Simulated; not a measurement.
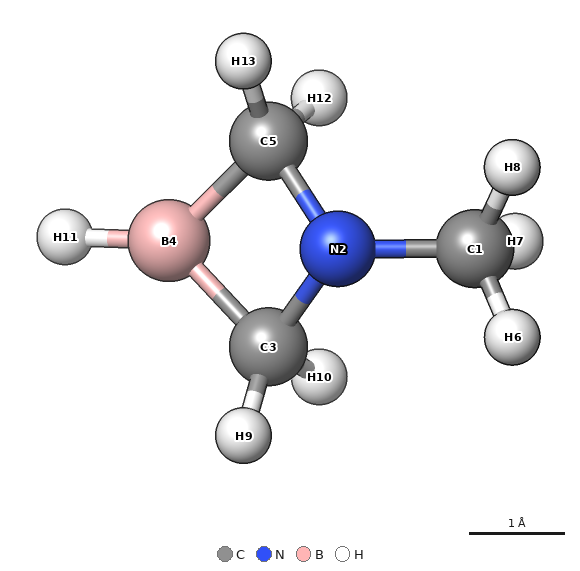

Starting structure of C3H8BN. The picture is a ball-and-stick view, seen at a tilt.

The start comes from PBE-D4/def2-SVP.

These are results of RKS PBE0-D4/def2-TZVP, not measurements.

Input file:
```yaml
crystal:
  periodic: [false, false, false]
  atoms:
    - {symbol: C, position_ang: [-1.464819, 0.616317, 0.458460]}
    - {symbol: N, position_ang: [-0.081551, 0.221522, 0.554806]}
    - {symbol: C, position_ang: [0.889856, 0.774655, -0.411840]}
    - {symbol: B, position_ang: [1.567008, -0.653323, -0.458783]}
    - {symbol: C, position_ang: [0.280963, -1.186602, 0.290653]}
    - {symbol: H, position_ang: [-1.566465, 1.706012, 0.644716]}
    - {symbol: H, position_ang: [-1.922001, 0.398342, -0.547826]}
    - {symbol: H, position_ang: [-2.068683, 0.085814, 1.224137]}
    - {symbol: H, position_ang: [1.421838, 1.704246, -0.108752]}
    - {symbol: H, position_ang: [0.442292, 0.977690, -1.428529]}
    - {symbol: H, position_ang: [2.591837, -1.128945, -0.898203]}
    - {symbol: H, position_ang: [-0.383752, -1.683544, -0.474994]}
    - {symbol: H, position_ang: [0.313977, -1.867084, 1.170956]}
basis:
  gaussian: {orbitals: def2-TZVP}
hamiltonian: {xc: pbe0, dispersion: d4}
relax: {f_tol: 0.005, max_steps: 150}
```

Where does the relaxation end?

H7 moves most after the best rigid fit: 0.060 Å. By element the largest moves are H 0.060 Å, B 0.024 Å, C 0.023 Å, N 0.018 Å. Among the contacts that change: B4–H11 1.212 → 1.192 Å, C1–H7 1.127 → 1.107 Å, C1–H6 1.110 → 1.093 Å, B4–C5 1.581 → 1.570 Å. After 6 geometry steps the energy has fallen by 0.056 eV. The largest force component goes from 0.53 to 0.0026 eV/Å.

Step by step:

| step | E − E(0), eV | largest force component, eV/Å |
| --- | --- | --- |
| 0 | 0.0000 | 0.5343 |
| 1 | -0.0498 | 0.1844 |
| 2 | -0.0550 | 0.0774 |
| 3 | -0.0555 | 0.0328 |
| 4 | -0.0556 | 0.0226 |
| 5 | -0.0557 | 0.0052 |
| 6 | -0.0557 | 0.0026 |

Final geometry:

```xyz
13

C    -1.4490    0.6065    0.4451
N    -0.0712    0.2235    0.5696
C     0.8827    0.7721   -0.4093
B     1.5459   -0.6503   -0.4687
C     0.2770   -1.1799    0.2900
H    -1.5559    1.6805    0.6188
H    -1.8662    0.3779   -0.5544
H    -2.0518    0.0824    1.1914
H     1.4216    1.6715   -0.0968
H     0.4118    0.9921   -1.3886
H     2.5530   -1.1182   -0.9025
H    -0.4092   -1.6535   -0.4408
H     0.3320   -1.8397    1.1610
```

After the run, drawn alike:

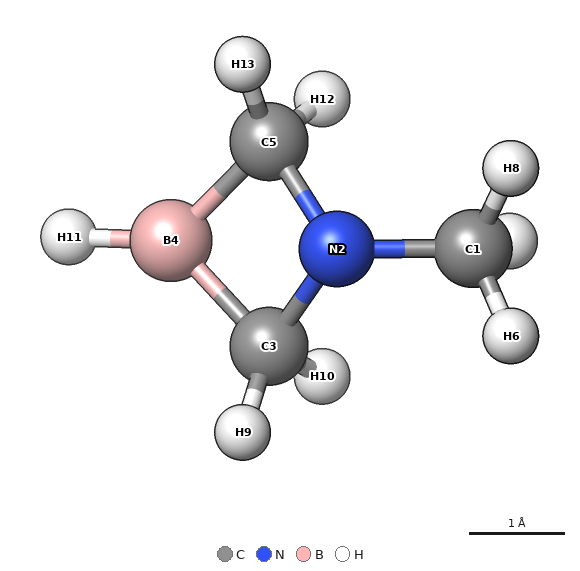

Cost: the PBE0-D4/def2-TZVP relaxation behind this (13 atoms in its input) took 24 s (wall time) on 4 threads (processor not recorded). The program was a development build.
